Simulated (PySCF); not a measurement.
# Run report: C$_{2}$H$_{7}$GeNOSi, NMR shielding calculation

C$_{2}$H$_{7}$GeNOSi, SMILES N#C[CH2][GeH2][O][SiH3], computed with GIAO HSE06/pcseg-1 NMR shielding, non-relativistic, gas phase (PySCF 2.14.0).

The geometry comes from this level: GFN2-xTB. Figures and captions count atoms from 1; the log counts them from 0 in places.

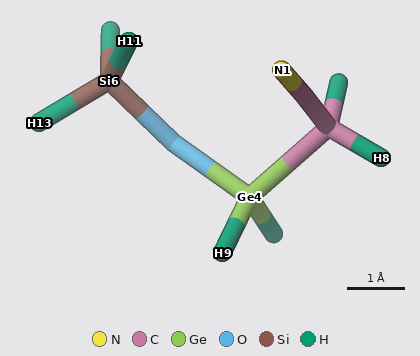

The input geometry (stick view, seen at a tilt; atoms are numbered from 1 in the order of the input). Sticks mark near contacts.

**Summary**

```tsv
quantity	value
outcome	converged
total energy	−2576.020125 hartree
HOMO	−7.99 eV
LUMO	−0.53 eV
dipole moment	3.42 D
isotropic shielding, N	−8.8 ppm
isotropic shielding, C	78.0 to 190.2 ppm
isotropic shielding, Ge	1453.8 ppm
isotropic shielding, O	338.6 ppm
isotropic shielding, Si	375.4 ppm
hardware	1 CPU thread, shared host
wall time	32 s
peak memory	0.76 GiB
```

**Remarks**

Settings chosen away from the usual ones: HSE06/pcseg-1. Spin–orbit coupling is left out, which matters for the heavy atoms.

**Input file**
```
{"job": {"kind": "nmr", "xc": "HSE06", "basis": "pcseg-1", "pop": false}, "charge": 0, "multiplicity": 1}
N     -1.330297     2.153878     1.342287
C     -1.524290     1.078245     1.003987
C     -1.744965    -0.257215     0.545708
Ge    -0.640245    -0.589409    -1.092324
O      1.016378    -0.598508    -0.615491
Si     2.284367     0.145164     0.098190
H     -1.447190    -0.963491     1.324628
H     -2.804752    -0.395863     0.325796
H     -0.812311     0.477553    -2.144101
H     -0.847169    -1.981544    -1.633531
H      1.815482     1.260623     0.916766
H      2.881693    -0.918645     0.903184
H      3.148910     0.589698    -0.992828
```

The first line tells a small driver script what to run in PySCF; the rest is the geometry in Å.

Command:
```bash
OMP_NUM_THREADS=1 python <driver script> task.json out
```

**The program's output**
```
coarse grid: 51792 points
cycle   1  E = -2575.8815929263  dE =  6.000e-03  |g| = 8.183e-01  |ddm| = 3.805e+00
cycle   2  E = -2575.4165867299  dE =  4.650e-01  |g| = 1.695e+00  |ddm| = 2.228e+00
cycle   3  E = -2576.0130015957  dE = -5.964e-01  |g| = 1.695e-01  |ddm| = 1.641e+00
cycle   4  E = -2576.0171727877  dE = -4.171e-03  |g| = 1.142e-01  |ddm| = 2.235e-01
cycle   5  E = -2576.0197357414  dE = -2.563e-03  |g| = 4.044e-02  |ddm| = 1.164e-01
cycle   6  E = -2576.0201174883  dE = -3.817e-04  |g| = 4.677e-03  |ddm| = 4.210e-02
cycle   7  E = -2576.0201231199  dE = -5.632e-06  |g| = 1.072e-03  |ddm| = 6.202e-03
final grid: 107184 points
cycle   8  E = -2576.0201246916  dE =  2.373e-07  |g| = 1.377e-03  |ddm| = 2.809e-03
cycle   9  E = -2576.0201244055  dE =  2.861e-07  |g| = 2.059e-03  |ddm| = 2.945e-03
cycle  10  E = -2576.0201252512  dE = -8.457e-07  |g| = 3.480e-04  |ddm| = 1.794e-03
cycle  11  E = -2576.0201252771  dE = -2.590e-08  |g| = 6.596e-05  |ddm| = 3.199e-04
cycle  12  E = -2576.0201252780  dE = -9.350e-10  |g| = 1.345e-05  |ddm| = 6.345e-05
```

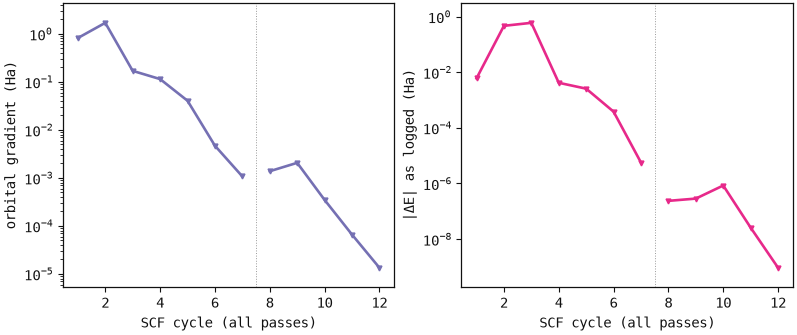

Convergence of the self-consistent field: orbital gradient and size of the energy change against the SCF cycle. The dotted line marks the change from a coarse to the final integration grid. The first 7 cycles use a coarse grid, the final grid takes over at cycle 8, and the field converges after 12 cycles in all.

```
converged SCF energy = -2576.0201252780

GIAO shielding tensors (ppm)
atom      isotropic    diamagn.    paramagn.     s11        s22        s33       span
  0 N       -8.790     338.567    -347.357   -172.600   -153.678    299.909    472.510
  1 C       77.953     263.312    -185.359    -32.493    -24.390    290.743    323.237
  2 C      190.167     252.023     -61.856    182.112    190.765    197.623     15.511
  3 Ge    1453.845    2755.895   -1302.050   1365.944   1405.239   1590.351    224.407
  4 O      338.619     399.404     -60.785    253.007    358.007    404.844    151.837
  5 Si     375.393     881.177    -505.784    335.044    337.262    453.874    118.830
  6 H       29.844      29.937      -0.093     25.762     27.719     36.050     10.288
  7 H       30.226      27.153       3.073     24.954     27.910     37.813     12.859
  8 H       26.363      29.285      -2.922     19.891     21.741     37.457     17.566
  9 H       26.562      28.728      -2.166     19.499     21.707     38.480     18.982
 10 H       26.199      31.728      -5.529     21.725     26.264     30.608      8.883
 11 H       26.529      30.082      -3.552     22.793     24.576     32.219      9.427
 12 H       26.539      29.759      -3.220     22.747     24.640     32.229      9.482
```

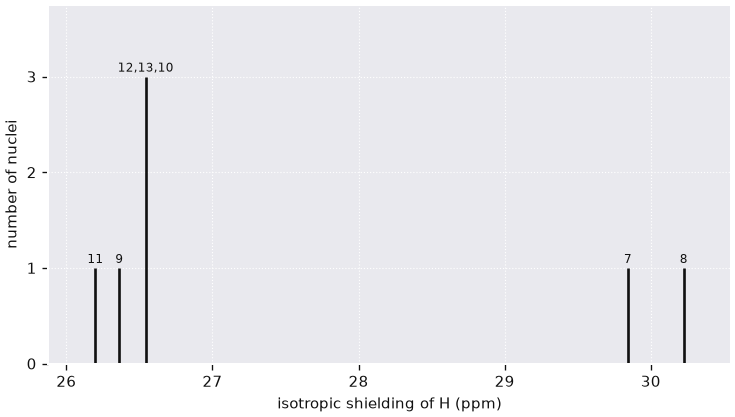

Isotropic shieldings of the hydrogen nuclei in this fixed geometry, labelled by atom number; shielding grows to the right, so chemical shift grows to the left. The least shielded is H11 (26.2 ppm), the most shielded H8 (30.2 ppm).

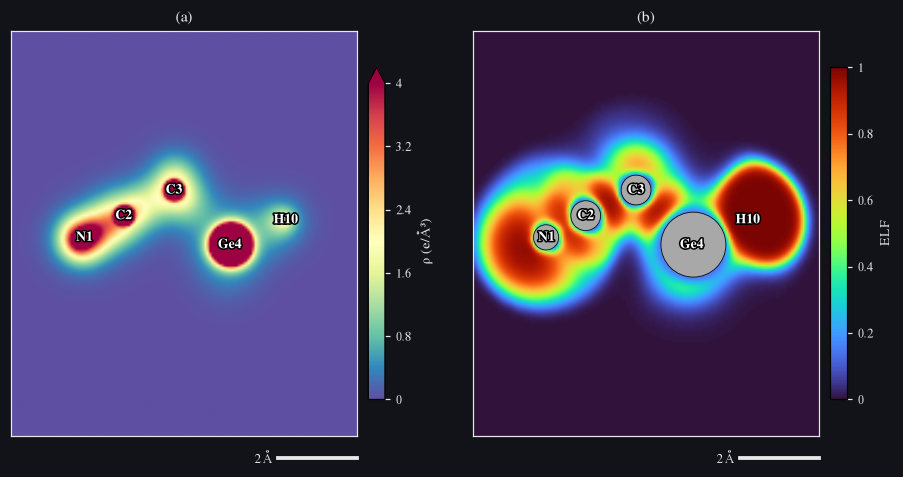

(a) electron density; (b) ELF on the plane of atoms C2, C3 and Ge4. Grey discs, where drawn, cover atomic cores. Atoms in the plane: N, C, Ge and H. C–N (1.14 Å): ρ is about 3.6 e/Å³ halfway; the ELF peaks at about 0.85 between the atoms (a double or triple bond). C–C (1.43 Å): ρ is about 1.9 e/Å³ halfway; the ELF peaks at about 0.95 between the atoms, which marks a covalent bond. C–Ge (2.00 Å): ρ is about 0.77 e/Å³ halfway; the ELF peaks at about 0.95 in the valence shell of C, 0.8 Å from its nucleus, and is about 0.70 at the midpoint.

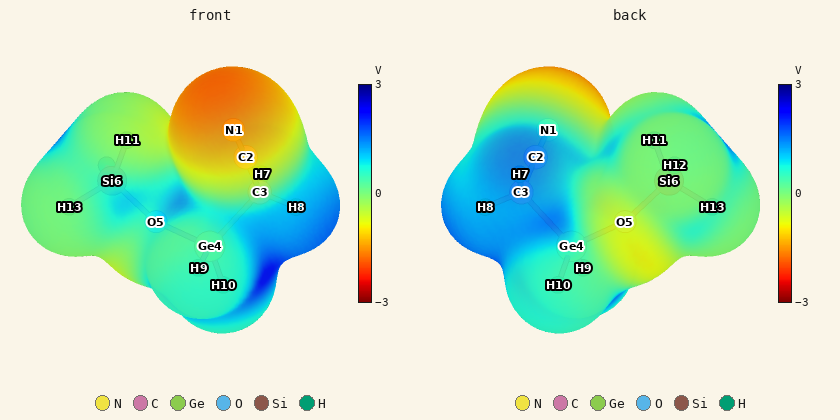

The molecular electrostatic potential painted on the density surface at 0.002 e/bohr³, seen at a tilt and from behind; the colour scale runs from red (negative) to blue (positive). Its dipole moment is 3.42 D.

Hardware used: one thread of Arm Neoverse V2. The machine was shared with other jobs.
